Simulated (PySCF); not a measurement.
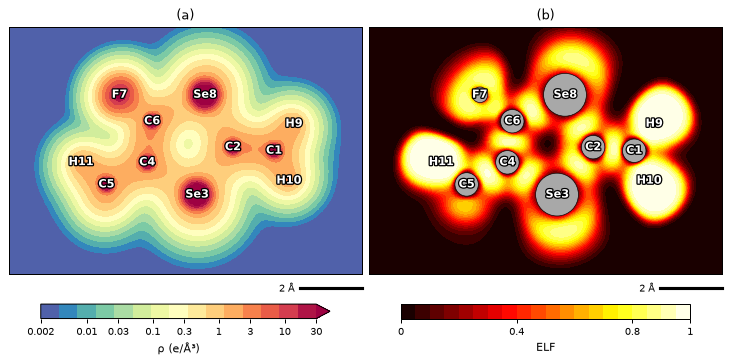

C5H5FSe2 (SMILES C=C1[Se]C(C)=C(F)[Se]1). (a) electron density; (b) ELF on the plane of atoms Se3, C4 and C6. Grey discs cover the atomic cores in the ELF map.

Geometry: GFN2-xTB.

These are results of PySCF 2.14.0, wB97X-D/def2-SVPD, SCF density, gas phase, not measurements.

Input

```
{"job": {"kind": "uv", "xc": "wB97X-D", "basis": "def2-SVPD", "nstates": 8, "ntriplets": 3}, "charge": 0, "multiplicity": 1}
C     -3.108820    -0.097650    -0.224381
C     -1.801508     0.126699    -0.135598
Se    -0.522197    -1.297282     0.000351
C      0.982676    -0.129954     0.073571
C      2.345498    -0.728570     0.190408
C      0.718378     1.175636     0.017917
F      1.683542     2.110323     0.058355
Se    -1.037741     1.883036    -0.131819
H     -3.814260     0.712323    -0.300866
H     -3.506104    -1.098875    -0.224620
H      3.100649     0.053514     0.203316
H      2.535053    -1.394809    -0.651357
H      2.420444    -1.313905     1.106994
```

Launched as:

```sh
OMP_NUM_THREADS=1 python probes_run.py task.json out
```

> Read the bonding off the picture.

- The section cuts through C, Se, F and H sites.
- C–C (1.33 Å): ρ at the midpoint is about 2.3 e/Å³; the ELF peaks at about 0.95 between the atoms: a multiple bond.
- C–F (1.34 Å): ρ at the midpoint is about 2.3 e/Å³, with its minimum of 1.7 e/Å³ about 0.5 Å from C; the ELF peaks at about 0.85 between the atoms (a polar covalent bond).
- C–Se (1.90 Å): ρ at the midpoint is about 1.1 e/Å³; the ELF peaks at about 0.95 between the atoms, as expected for localised, covalent bonding.
- C–H (1.08 Å): ρ is about 2 e/Å³ halfway; the ELF climbs to about 1 towards the hydrogen, as it does in any bond to H; a covalent bond by its length.
- C–C (1.49 Å): the density is about 1.7 e/Å³ at the midpoint; the ELF peaks at about 0.95 between the atoms, as expected for a shared electron pair.
- The ELF also peaks beside Se3, F7 and Se8, away from the bonds: lone-pair regions.

The TDDFT wB97X-D/def2-SVPD run behind this (13 atoms in its input) took 86 s of wall time on one thread (processor not recorded).
